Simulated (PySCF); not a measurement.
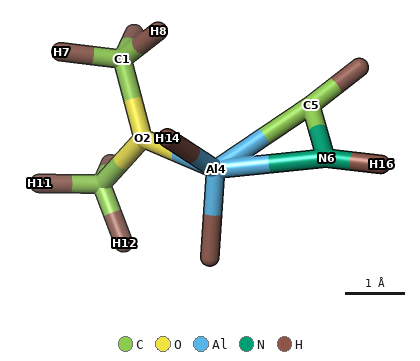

Fig. 1: The structure as given in the input (stick view, seen at a tilt; atoms are numbered from 1 in the order of the input). Sticks mark near contacts.

Run report: C$_{3}$H$_{10}$AlNO, spin–spin coupling calculation

C$_{3}$H$_{10}$AlNO, computed with HF/pcSseg-1 indirect spin-spin coupling, non-relativistic, gas phase (PySCF 2.14.0).

The geometry comes from this level: GFN2-xTB. It belongs to a series of runs on one base structure; here: HF/pcSseg-1; guess sap; damp 0.1. Figures and captions count atoms from 1; the log counts them from 0 in places.

The input:
```
{"job": {"kind": "j", "xc": "HF", "basis": "pcSseg-1", "scf": {"guess": "sap", "damp": 0.1}}, "charge": 0, "multiplicity": 1}
C     -1.387728     1.036694    -0.156478
O     -0.784664    -0.235894    -0.156282
C     -1.646987    -1.275812    -0.549917
Al     1.016349    -0.326454     0.540274
C      2.028516     0.881676    -0.743792
N      2.820976     0.196128     0.011170
H     -2.236703     1.066633     0.532705
H     -0.617633     1.733134     0.180126
H     -1.721091     1.307920    -1.163257
H     -2.021592    -1.106380    -1.564087
H     -2.491162    -1.365208     0.140459
H     -1.053415    -2.187706    -0.520583
H      1.065807    -1.887170     0.393221
H      0.694688     0.316151     1.928961
H      2.491636     1.567155    -1.477130
H      3.835405     0.288078    -0.084187
```

The first line tells a small driver script what to run in PySCF; the rest is the geometry in Å.

Run as:
```bash
OMP_NUM_THREADS=1 python <driver script> task.json out
```

The program's output:
```
damping 0.10 in the first 6 cycles
final grid: 121440 points
cycle   1  E = -475.1647269855  dE =  1.061e+01  |g| = 5.110e+00  |ddm| = 2.224e+01
cycle   2  E = -432.0921178841  dE =  4.307e+01  |g| = 1.261e+01  |ddm| = 2.403e+01
cycle   3  E = -324.1804639650  dE =  1.079e+02  |g| = 1.791e+01  |ddm| = 2.669e+01
cycle   4  E = -366.7147826034  dE = -4.253e+01  |g| = 1.680e+01  |ddm| = 2.759e+01
cycle   5  E = -331.6301216954  dE =  3.508e+01  |g| = 1.733e+01  |ddm| = 2.144e+01
cycle   6  E = -202.6983896829  dE =  1.289e+02  |g| = 2.075e+01  |ddm| = 2.579e+01
cycle   7  E = -193.1839607442  dE =  9.514e+00  |g| = 2.519e+01  |ddm| = 2.787e+01
cycle   8  E = -409.7540765314  dE = -2.166e+02  |g| = 1.240e+01  |ddm| = 2.634e+01
cycle   9  E = -453.8620983428  dE = -4.411e+01  |g| = 7.504e+00  |ddm| = 2.704e+01
cycle  10  E = -431.7464695512  dE =  2.212e+01  |g| = 1.014e+01  |ddm| = 2.013e+01
cycle  11  E = -487.9721353728  dE = -5.623e+01  |g| = 2.668e+00  |ddm| = 1.698e+01
cycle  12  E = -490.2790658730  dE = -2.307e+00  |g| = 1.068e+00  |ddm| = 4.464e+00
cycle  13  E = -490.5265355517  dE = -2.475e-01  |g| = 3.134e-01  |ddm| = 1.216e+00
cycle  14  E = -490.5483071434  dE = -2.177e-02  |g| = 8.516e-02  |ddm| = 2.513e-01
cycle  15  E = -490.5506350798  dE = -2.328e-03  |g| = 3.813e-02  |ddm| = 1.170e-01
cycle  16  E = -490.5511467061  dE = -5.116e-04  |g| = 1.156e-02  |ddm| = 5.199e-02
cycle  17  E = -490.5512012221  dE = -5.452e-05  |g| = 3.918e-03  |ddm| = 1.760e-02
cycle  18  E = -490.5512085508  dE = -7.329e-06  |g| = 9.015e-04  |ddm| = 7.612e-03
cycle  19  E = -490.5512091900  dE = -6.392e-07  |g| = 4.408e-04  |ddm| = 2.194e-03
cycle  20  E = -490.5512092633  dE = -7.329e-08  |g| = 1.382e-04  |ddm| = 5.378e-04
cycle  21  E = -490.5512092832  dE = -1.999e-08  |g| = 4.965e-05  |ddm| = 3.369e-04
cycle  22  E = -490.5512092849  dE = -1.670e-09  |g| = 1.249e-05  |ddm| = 1.067e-04
cycle  23  E = -490.5512092851  dE = -1.389e-10  |g| = 3.696e-06  |ddm| = 3.566e-05
converged SCF energy = -490.5512092851

Indirect spin-spin couplings (Hz)
  i      j    bonds     total        FC       PSO       DSO        SD
  0 C    1 O    1    -14.233   -13.147    -0.948    -0.138         -
  0 C    2 C    2     -2.979    -2.713    -0.220    -0.046         -
  0 C    3 Al   2     -0.786    -0.701    -0.068    -0.016         -
  0 C    4 C    3      2.615     2.615    -0.029     0.029         -
  0 C    6 H    1    182.448   181.345     0.322     0.780         -
  0 C    7 H    1    183.999   182.961     0.220     0.818         -
  0 C    8 H    1    181.976   180.862     0.329     0.785         -
  0 C    9 H    3      1.454     1.469     0.037    -0.051         -
  0 C   10 H    3      1.246     1.267     0.048    -0.069         -
  0 C   11 H    3      8.358     8.466     0.521    -0.629         -
  0 C   12 H    3      2.058     2.201     0.254    -0.397         -
  0 C   13 H    3      2.487     2.446    -0.041     0.082         -
  0 C   14 H    4     -0.208    -0.199     0.068    -0.076         -
  0 C   15 H    5      0.443     0.529     0.227    -0.313         -
  1 O    2 C    1    -14.684   -13.638    -0.910    -0.136         -
  1 O    4 C    2    -13.082   -13.081     0.025    -0.025         -
  1 O    5 N    3      0.874     0.885    -0.008    -0.013     0.009
  1 O    6 H    2     -1.502    -1.022    -0.566     0.086         -
  1 O    7 H    2     -2.589    -1.856    -0.717    -0.016         -
  1 O    8 H    2     -1.785    -1.311    -0.555     0.081         -
  1 O    9 H    2     -1.984    -1.535    -0.534     0.086         -
  1 O   10 H    2     -1.934    -1.505    -0.516     0.088         -
  1 O   11 H    2     -1.961    -1.288    -0.674     0.001         -
  1 O   12 H    2    -15.043   -15.107     0.184    -0.119         -
  1 O   13 H    2     -9.757    -9.853     0.176    -0.080         -
  1 O   14 H    3     -1.802    -1.819    -0.054     0.071         -
  1 O   15 H    4     -1.695    -1.782    -0.115     0.201         -
  2 C    3 Al   2      1.887     2.129    -0.198    -0.045         -
  2 C    4 C    3      0.153     0.177     0.016    -0.041         -
  2 C    6 H    3      1.412     1.427     0.047    -0.062         -
  2 C    7 H    3      8.231     8.335     0.518    -0.621         -
  2 C    8 H    3      1.260     1.277     0.053    -0.069         -
  2 C    9 H    1    181.790   180.685     0.347     0.758         -
  2 C   10 H    1    182.466   181.371     0.339     0.756         -
  2 C   11 H    1    183.209   182.229     0.236     0.745         -
  2 C   12 H    3      3.103     3.039    -0.066     0.130         -
  2 C   13 H    3      0.782     0.867     0.174    -0.259         -
  3 Al   4 C    1     92.574    93.020    -0.538     0.093         -
  3 Al   5 N    2     14.435    13.575     0.761    -0.042     0.141
  3 Al   6 H    3      0.481     0.572     0.165    -0.255         -
  3 Al   7 H    3      1.541     1.534    -0.276     0.283         -
  3 Al   8 H    3      0.715     0.807     0.209    -0.301         -
  3 Al   9 H    3      0.762     0.873     0.206    -0.317         -
  3 Al  10 H    3      0.658     0.792     0.130    -0.264         -
  3 Al  11 H    3      0.721     0.767    -0.154     0.107         -
  3 Al  12 H    1    265.527   266.337    -1.266     0.456         -
  3 Al  13 H    1    279.299   280.109    -1.255     0.444         -
  3 Al  14 H    2     13.534    13.607     0.408    -0.481         -
  3 Al  15 H    3     -3.809    -3.674     0.549    -0.683         -
  4 C    5 N    1    -54.506   -60.548    11.207    -0.052    -5.113
  4 C    6 H    4     -0.614    -0.571     0.165    -0.208         -
  4 C    7 H    4     -1.443    -1.610    -0.249     0.416         -
  4 C    8 H    4     -0.467    -0.478    -0.058     0.068         -
  4 C    9 H    4     -0.220    -0.207     0.054    -0.067         -
  4 C   10 H    4      0.406     0.485     0.182    -0.261         -
  4 C   12 H    2     -4.628    -4.294    -0.023    -0.311         -
  4 C   13 H    2     -0.050     0.212    -0.055    -0.207         -
  4 C   14 H    1    166.619   168.432    -2.469     0.656         -
  4 C   15 H    2    -34.801   -31.333    -2.590    -0.877         -
  5 N    7 H    5      0.234     0.121     0.034     0.026     0.053
  5 N   11 H    5      0.173     0.107    -0.000     0.053     0.013
  5 N   12 H    3     -8.690    -8.776     0.109     0.002    -0.025
  5 N   13 H    3     -4.716    -4.841     0.075     0.045     0.005
  5 N   14 H    2     19.335    17.522     1.700     0.214    -0.100
  5 N   15 H    1    -94.062   -92.418    -0.849    -0.293    -0.501
  6 H    7 H    2    -25.814   -25.688     2.230    -2.356         -
  6 H    8 H    2    -19.898   -19.731     2.322    -2.489         -
  6 H    9 H    4      0.297     0.444     0.648    -0.795         -
  6 H   11 H    4     -0.817    -0.515     1.599    -1.901         -
  6 H   12 H    4     -0.399    -0.015     0.881    -1.266         -
  6 H   13 H    4     -0.273    -0.401    -0.060     0.188         -
  6 H   14 H    5     -0.199    -0.026     0.845    -1.018         -
  6 H   15 H    6     -0.387    -0.079     0.949    -1.257         -
  7 H    8 H    2    -25.619   -25.486     2.227    -2.360         -
  7 H    9 H    4     -0.739    -0.454     1.565    -1.851         -
  7 H   10 H    4     -0.777    -0.489     1.544    -1.832         -
  7 H   11 H    4      1.397     1.719     1.809    -2.131         -
  7 H   12 H    4     -0.424     0.346     0.732    -1.503         -
  7 H   13 H    4     -0.950    -1.416    -1.137     1.603         -
  7 H   15 H    6     -0.513    -0.248     0.694    -0.959         -
  8 H   10 H    4      0.281     0.446     0.734    -0.899         -
  8 H   11 H    4     -0.765    -0.469     1.568    -1.864         -
  8 H   13 H    4     -0.571    -0.318     1.051    -1.304         -
  8 H   15 H    6     -0.329    -0.063     0.829    -1.095         -
  9 H   10 H    2    -20.248   -20.066     2.345    -2.527         -
  9 H   11 H    2    -25.737   -25.540     2.364    -2.560         -
  9 H   12 H    4     -0.489    -0.416     0.698    -0.771         -
  9 H   15 H    6     -0.278    -0.026     0.751    -1.003         -
 10 H   11 H    2    -26.055   -25.873     2.347    -2.529         -
 10 H   12 H    4     -0.538    -0.516     0.506    -0.527         -
 10 H   13 H    4     -0.311    -0.193     0.294    -0.412         -
 10 H   14 H    5     -0.218     0.009     0.849    -1.075         -
 10 H   15 H    6     -0.281     0.018     0.875    -1.175         -
 11 H   12 H    4     -1.525    -2.305    -1.646     2.426         -
 11 H   13 H    4     -0.353     0.045     0.413    -0.811         -
 11 H   14 H    5     -0.236    -0.028     0.568    -0.777         -
 11 H   15 H    6     -0.277    -0.011     0.598    -0.865         -
 12 H   13 H    2      9.666    10.895     0.476    -1.705         -
 12 H   14 H    3     -0.932    -0.362     1.039    -1.610         -
 12 H   15 H    4     -1.657    -1.331     1.044    -1.370         -
 13 H   14 H    3     -0.465     0.024     0.970    -1.458         -
 13 H   15 H    4     -2.662    -2.217     1.165    -1.610         -
 14 H   15 H    3     36.034    36.826    -0.062    -0.730         -
```

Key numbers:

| quantity | value |
| --- | --- |
| outcome | converged |
| total energy | −490.551209 hartree |
| HOMO | −9.61 eV |
| LUMO | 3.86 eV |
| dipole moment | 4.71 D |
| hardware | 1 CPU thread, shared host |
| wall time | 21 s |
| peak memory | 0.82 GiB |

Notes:

Settings chosen away from the usual ones: HF/pcSseg-1; guess sap; damp 0.1.

Hardware: one thread of Arm Neoverse V1. The machine was shared with other jobs.
